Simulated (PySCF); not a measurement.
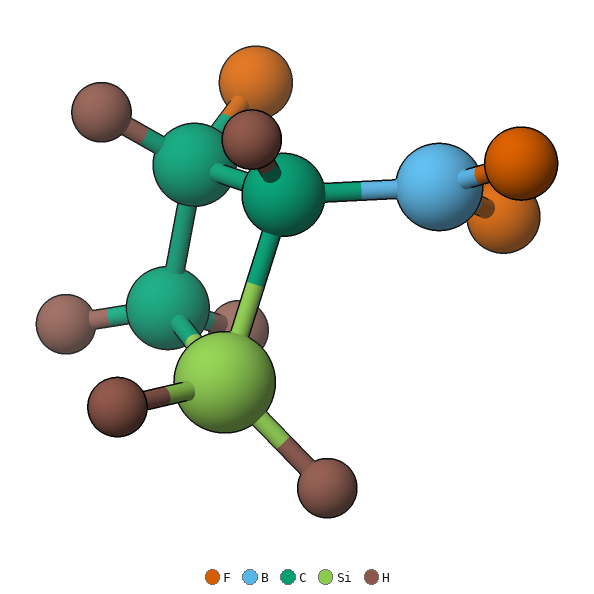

Ball-and-stick drawing of a structure. Every bond is drawn as one stick, whatever its order.

The computed structure is the end point of a GFN2-xTB optimisation. No frequency run is at hand to confirm it as a minimum.

> Which formula does it have?

C₃H₆BF₃Si, 14 atoms: 3 carbon, 6 hydrogen, 1 boron, 3 fluorine and 1 silicon.

> How many bonds of each kind are drawn?

4 C–H, 2 B–F, 2 C–Si, 2 C–C, 2 Si–H, 1 C–B, 1 C–F.

> Name functional groups in it.

Among them: C–F bond, Si–H bond.

More results for the same structure follow; atom numbers are the same in all pictures, views and colours differ.

## Geometry

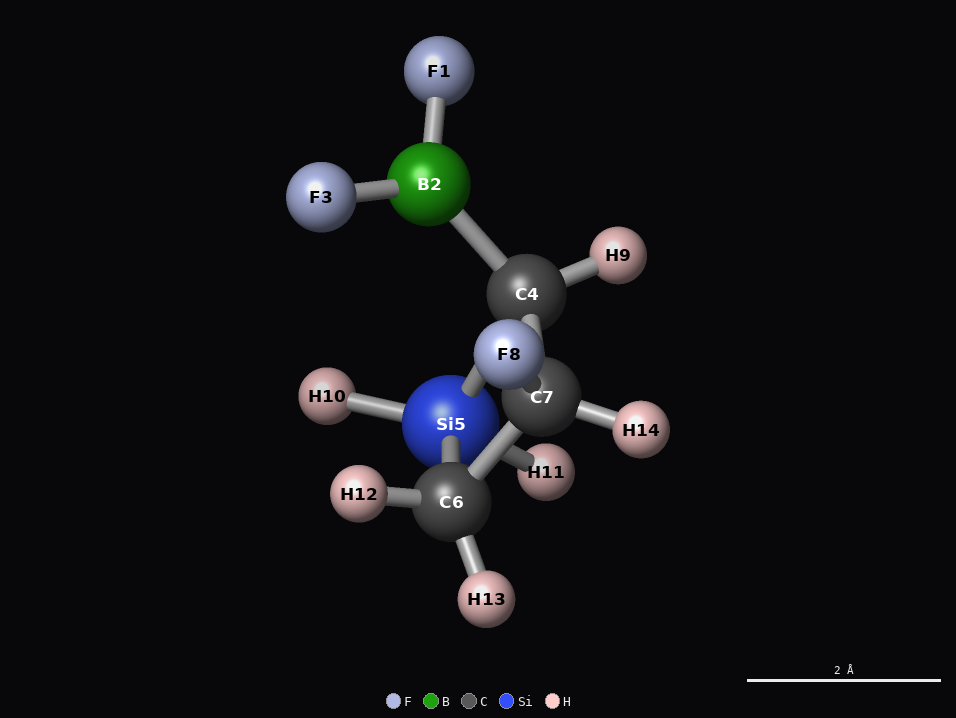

The atoms are numbered. No frequency run is at hand to confirm it as a minimum.

List the bonds and their lengths.

```json
{"bond": "F1–B2", "length (Å)": "1.325", "order": "single"}
{"bond": "B2–F3", "length (Å)": "1.320", "order": "single"}
{"bond": "B2–C4", "length (Å)": "1.552", "order": "single"}
{"bond": "C4–Si5", "length (Å)": "1.945", "order": "single"}
{"bond": "C4–C7", "length (Å)": "1.540", "order": "single"}
{"bond": "C4–H9", "length (Å)": "1.088", "order": "single"}
{"bond": "Si5–C6", "length (Å)": "1.908", "order": "single"}
{"bond": "Si5–H10", "length (Å)": "1.458", "order": "single"}
{"bond": "Si5–H11", "length (Å)": "1.463", "order": "single"}
{"bond": "C6–C7", "length (Å)": "1.534", "order": "single"}
{"bond": "C6–H12", "length (Å)": "1.089", "order": "single"}
{"bond": "C6–H13", "length (Å)": "1.087", "order": "single"}
{"bond": "C7–F8", "length (Å)": "1.377", "order": "single"}
{"bond": "C7–H14", "length (Å)": "1.095", "order": "single"}
```

## Electronic properties

No frequency run is at hand to confirm it as a minimum. Properties computed with B3LYP/pcJ-1, gas phase (PySCF 2.14.0).

> What is the dipole moment?

3.35 D.

## Spin–spin coupling

No frequency run is at hand to confirm it as a minimum. Method: B3LYP/pcJ-1 indirect spin-spin coupling, non-relativistic, gas phase (PySCF 2.14.0). Isotopes: 11B, 13C, 19F, 1H, 29Si.

Give the spin–spin coupling constants of these pairs, with the number of bonds between them: F1/B2, C7/F8, C4/F8, Si5/H13, B2/H14, F3/H9, Si5/F8, F8/H9.

| pair | bonds apart | J (Hz) |
| --- | --- | --- |
| F1, B2 | 1 | −128.5 |
| C7, F8 | 1 | −269.7 |
| C4, F8 | 2 | 25.4 |
| Si5, H13 | 2 | 2.9 |
| B2, H14 | 3 | 5.9 |
| F3, H9 | 3 | 17.2 |
| Si5, F8 | 3 | −32.6 |
| F8, H9 | 3 | 5.0 |

Density functionals are unreliable for couplings to fluorine, so those rows may be far off.

## Quadrupole coupling

No frequency run is at hand to confirm it as a minimum. Electric field gradients from the ground-state density, B3LYP/pcJ-1 (PySCF 2.14.0), non-relativistic apart from any core potentials.

Give the largest field-gradient component, the quadrupole coupling constant and the asymmetry for 11B at B2 (Q = 40.59 mb).

```tsv
atom	V_zz (a.u.)	e²qQ/h (MHz)	η
B2	0.322	3.07	0.72
```

The geometry is semi-empirical. Around B, Si such bond lengths and angles can be off by a tenth of an ångström or more and by several degrees, and values that hang on the shape move with them.

The B3LYP/pcJ-1 indirect spin-spin coupling run behind this (14 atoms in its input) took 2.7 min of wall time on one thread of Arm Neoverse N1, with a peak memory of 1.1 GiB. The host was shared with other jobs.
